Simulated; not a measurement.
# SiH2Br− (SMILES [SiH2-]Br): the energy, rung by rung

SiH2Br− has 4 atoms, charge -1, and is taken as a singlet. As SMILES, `[SiH2-]Br`. The shape is that of a GFN2-xTB optimisation.

| atom | x (Å) | y (Å) | z (Å) |
| --- | --- | --- | --- |
| Si | -0.1920 | -0.3430 | -0.6194 |
| Br | 1.6877 | -0.2714 | 0.9111 |
| H | -1.2099 | -0.5300 | 0.4614 |
| H | -0.2858 | 1.1444 | -0.7531 |

Each level gives the energy change with the Si1–H3 bond stretched from 1.496 to 2.245 Å (eV). The values are calculated.

| level | kind | program | value (eV) | less FCI/STO-3G | CPU time (all runs) |
| --- | --- | --- | --- | --- | --- |
| BLYP/STO-3G (restricted) | GGA | unnamed code | 1.94 | -0.41 | 2.6 s |
| revPBE/STO-3G (restricted) | GGA | unnamed code | 1.99 | -0.36 | 2.7 s |
| BHLYP/STO-3G (restricted) | global hybrid | unnamed code | 2.67 | +0.32 | 2.6 s |
| r2SCAN0/STO-3G (restricted) | hybrid meta-GGA | unnamed code | 2.51 | +0.16 | 7.2 s |
| B2PLYP/STO-3G (restricted) | double hybrid | unnamed code | 2.45 | +0.10 | 3.6 s |
| MP2/STO-3G (restricted) | perturbation theory | unnamed code | 2.68 | +0.33 | 0.46 s |
| CCSDT(Q)/STO-3G (restricted) | coupled cluster or CI | unnamed code | 2.35 | 0.00 | 1.1 s |
| FCI/STO-3G | exact in the basis | unnamed code | 2.35 | 0.00 | 1.8 s |

FCI/STO-3G is exact within its basis and frozen core, so for wave-function methods in that basis the difference is their error; functionals converge differently with the basis, so for them it is only a difference. All-electron rows without a relativistic Hamiltonian named are non-relativistic. Sets without diffuse functions describe the anion poorly. The first shape isn't each level's own minimum. The values span 1.94 to 2.68 eV. All rows use very small basis sets, so none should be taken for the real molecule's value. In the correlated wave-function rows the outer d shell of Br is correlated, in sets not made for it. In so small a basis fixed costs decide the times, and correlated methods can beat functionals. Times are those of the runs behind each value, whatever else they computed, on shared processors: orders of magnitude only.

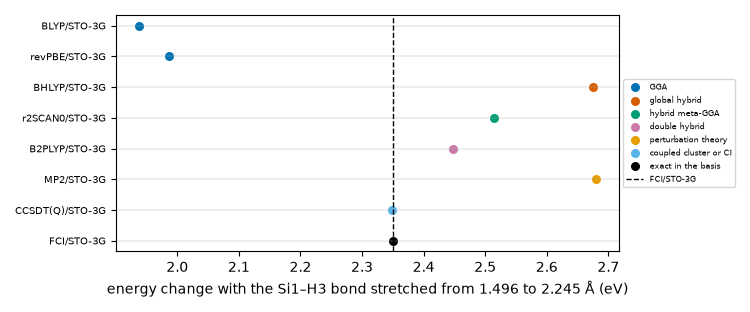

The values of the table, level by level.

Hardware for the timed runs behind this: one thread of Arm Neoverse V1. The hosts were shared, and the program was a development build.
